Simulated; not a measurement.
**SiSeS2O: single-point calculation**

SiSeS2O, computed with B97M-V/aug-pcseg-1, RKS.

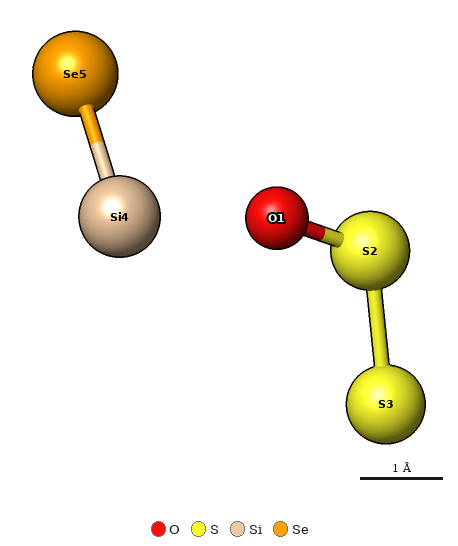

**Figure 1.** The structure (ball-and-stick view, seen at a tilt; atoms are numbered from 1 in the order of the input).

The input:
```yaml
crystal:
  periodic: [false, false, false]
  atoms:
    - {symbol: O, position_ang: [0.431370, 1.195520, 0.483120]}
    - {symbol: S, position_ang: [0.559470, -0.210460, 0.159300]}
    - {symbol: S, position_ang: [-0.990830, -0.985060, -0.642420]}
    - {symbol: Si, position_ang: [1.327130, 2.142380, -2.317920]}
    - {symbol: Se, position_ang: [3.303690, 2.766600, -2.783950]}
basis:
  gaussian:
    orbitals: aug-pcseg-1.json
hamiltonian:
  xc: {name: B97M-V}
```

Run on 1 thread of Intel Xeon @ 2.50GHz (Skylake/Cascade Lake), 189 GiB of memory available, shared host.

Launch command:
```bash
dft run input.yaml --threads 1 --pin off --max-ram 2610MiB --events-out events.jsonl --progress --plain --runs-dir runs
```

Log:
```
Functional definition: B97M-V
  name "B97M-V"
  parameter cx00 = 1.000
  parameter cx01 = 1.308
  parameter cx02 = 1.901
  parameter cx10 = 0.416
  parameter cx11 = 3.070
  parameter css00 = 1.000
  parameter css02 = -1.855
  parameter css10 = -5.668
  parameter css32 = -20.497
  parameter css42 = -20.364
  parameter cos00 = 1.000
  parameter cos01 = 1.573
  parameter cos03 = -6.298
  parameter cos10 = 2.535
  parameter cos32 = -6.427
  parameter b = 6.0
  parameter c = 0.01
  gx(w, u) = cx00 + cx01*u + cx02*u^2 + (cx10 + cx11*u)*w
  gss(w, u) = css00 + css02*u^2 + css10*w + (css32*w^3 + css42*w^4)*u^2
  gos(w, u) = cos00 + cos01*u + cos03*u^3 + cos10*w + cos32*w^3*u^2
  exchange = spin_sum(e_x_unif_s*gx(b97_w, b97_u_x))
  correlation = spin_sum(e_c_pw_mod_same_spin*gss(b97_w, b97_u_same))
      + integral(e_c_pw_mod_opposite_spin*gos(b97_w_opposite, b97_u_opposite)) + vv10(b, c)
1396 factors; their error is unknown
mean field evaluation 1: about -96907.0020 eV, gradient 5.7e1 eV
mean field evaluation 2: about -96829.6383 eV, gradient 1.7e2 eV
mean field evaluation 4: about -96910.7428 eV, gradient 3.0e1 eV
mean field evaluation 8: about -96913.6797 eV, gradient 2.6e-1 eV
mean field evaluation 16: about -96913.6339 eV, gradient 9.3e-5 eV
mean field -96913.63394408 eV, -3561.5103570244 hartree, gradient 1.9e-5 eV, S^2 0.000000; 0 other end points of the search recorded, 0 dependent functions left out
reference -96913.63405767 eV, -3561.5103611990 hartree; 44, 44 occupied and 96, 96 virtual orbitals, 1396 factors
Total energy: -96913.63405767 eV, -3561.5103611990 hartree
```

Results in brief:

- outcome: converged
- total energy: −3561.510361 hartree
- basis functions: 140
- SCF solution under orbital rotations: stable
- wall time: 31 s
- peak memory: 0.29 GiB
